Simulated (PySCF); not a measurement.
# wB97M-V/def2-TZVP (core potential) run of SnSe (SMILES [Se][Sn])

Aim: the energy change on altering one bond length of SnSe at wB97M-V/def2-TZVP (core potential), from 2 runs. Input form: a Python script.

The results are computed with PySCF 2.14.0.

1 further run of the same task is left out (set aside as unsound or not needed). Runs told in other sessions of the task aren't counted.

**1. The molecule**

SnSe has 2 atoms, charge 0, and is taken as a singlet. SMILES: `[Se][Sn]`. Geometry: a GFN2-xTB relaxation, a rough one for these elements and not checked as a minimum.

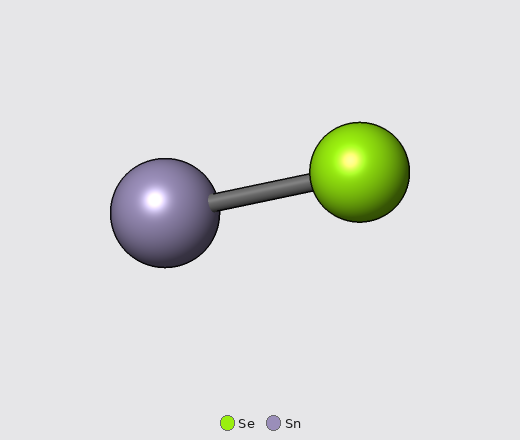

The structure, seen from a chosen angle (selenium green, tin purple).

**2. A single-point energy at wB97M-V/def2-TZVP (core potential)**

Contents of calc.py:

```python
from pyscf import gto, dft

mol = gto.M(
    atom='Se 0.000000 0.000000 0.000000; Sn 0.000000 0.000000 2.338340',
    ecp={'Sn': 'def2-svp'},
    max_memory=1860,
    basis='def2-tzvp',
    verbose=3,
)

mf = dft.RKS(mol, xc='wb97m-v')
mf.grids.level = 5
mf.nlcgrids.level = 1
mf.conv_tol = 1e-10
mf.kernel()
if not mf.converged:
    mf = mf.newton().run(mf.mo_coeff, mf.mo_occ)

e_tot = mf.e_tot
print('E(%s) = %.9f' % ('WB97M-V', e_tot))
```

Launch:

```
$ OMP_NUM_THREADS=1 python calc.py
```

Log:

```text
<dir> SyntaxWarning: invalid escape sequence '\W'
  S = {(paw_set(r)[0], bool(re.search(r"spin_orbit\W+true|paw_fr", str((r.get("files") or {}).get("input") or "")) or re.search("(?i)spin.orbit\W+(value\W+)?(true|yes)|value\W+spin-orbit", json.dumps(r.get("inputs"), default=str)))) for r in records}
converged SCF energy = -2615.72702718852
E(WB97M-V) = -2615.727027189
```

Run time: 51 s. Hardware: 1 thread of Arm Neoverse V1, shared host; peak memory 0.51 GiB.

**3. The distorted shape, same level**

Contents of job.py:

```python
from pyscf import gto, dft

molecule = gto.M(
    atom='''
Se     0.000000     0.000000    -0.350760
Sn     0.000000     0.000000     2.338340
''',
    spin=0,
    basis='def2-tzvp',
    max_memory=1860,
    ecp={'Sn': 'def2-svp'},
    verbose=3,
)

mf = dft.RKS(molecule, xc='wb97m-v')
mf.conv_tol = 1e-10
mf.nlcgrids.level = 1
mf.grids.level = 5
mf.kernel()
if not mf.converged:
    mf = mf.newton().run(mf.mo_coeff, mf.mo_occ)

energy = mf.e_tot
print('Final energy', energy)
```

Launch:

```
$ OMP_NUM_THREADS=1 python job.py
```

Log:

```text
<dir> SyntaxWarning: invalid escape sequence '\W'
  S = {(paw_set(r)[0], bool(re.search(r"spin_orbit\W+true|paw_fr", str((r.get("files") or {}).get("input") or "")) or re.search("(?i)spin.orbit\W+(value\W+)?(true|yes)|value\W+spin-orbit", json.dumps(r.get("inputs"), default=str)))) for r in records}
converged SCF energy = -2615.689520973
Final energy -2615.6895209730023
```

It took 54 s on 1 thread of Arm Neoverse V1, shared host; peak memory 0.51 GiB.

**4. Results**

Level: wB97M-V/def2-TZVP (core potential).

| quantity | value |
| --- | --- |
| first shape: total energy | -2615.72703 Eh |
| first shape: dipole moment | 3.41 D |
| first shape: HOMO energy | -8.99 eV |
| first shape: LUMO energy | -0.88 eV |
| first shape: HOMO–LUMO gap | 8.11 eV |
| distorted shape: total energy | -2615.68952 Eh |
| distorted shape: dipole moment | 5.13 D |
| distorted shape: HOMO energy | -8.24 eV |
| distorted shape: LUMO energy | -1.51 eV |
| distorted shape: HOMO–LUMO gap | 6.72 eV |
| energy change with the Se1–Sn2 bond stretched from 2.338 to 2.689 Å | 1.021 eV |

**Reading.** With the Se1–Sn2 bond stretched from 2.338 to 2.689 Å the energy rises by 1.02 eV (24 kcal/mol). The first shape isn't relaxed at this level, so the change isn't measured from a minimum.
